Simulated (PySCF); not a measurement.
```xyz
12
charge 0, multiplicity 1
F    -2.1854   -1.1920   -0.2387
C    -1.8114    0.0984   -0.2172
F    -2.5868    0.7196    0.6644
F    -2.0971    0.5953   -1.4308
C    -0.3336    0.2316    0.0871
C     0.5734   -0.7522   -0.2895
C     1.8927   -0.4571    0.0404
N     2.2081    0.6705    0.6599
N     1.2997    1.5271    0.9713
N     0.0553    1.3416    0.7025
H     0.2741   -1.6600   -0.7882
H     2.7122   -1.1234   -0.1873
```

Geometry: an end point of a reaction path computed with GFN2-xTB.

What structure does this define?

The molecule is C₄H₂F₃N₃. Its SMILES string is `FC(F)(F)c1ccnnn1`. Independent rings (smallest set): 1 of 6 members, 1 of them aromatic. Among its groups: C–F bond. Coordination: 1 C tetrahedral; 3 C trigonal planar; 3 N bent.

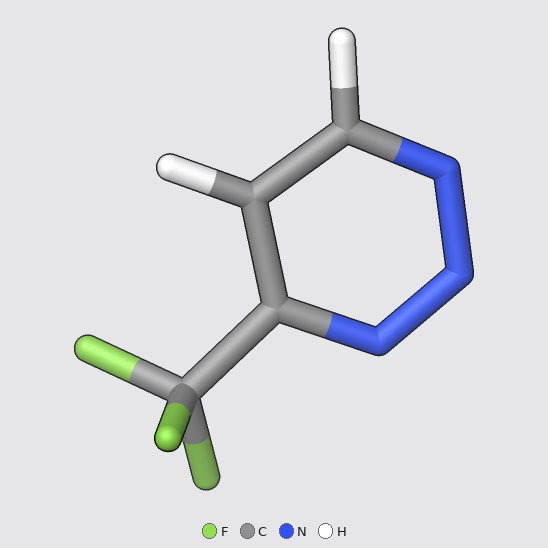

Time and hardware: the PBE0/pcSseg-1 NMR shielding run behind this (12 atoms in its input) took 32 s of wall time on one thread of Intel Xeon Platinum 8488C, with a peak memory of 0.85 GiB. The host was shared, so the time is rough.
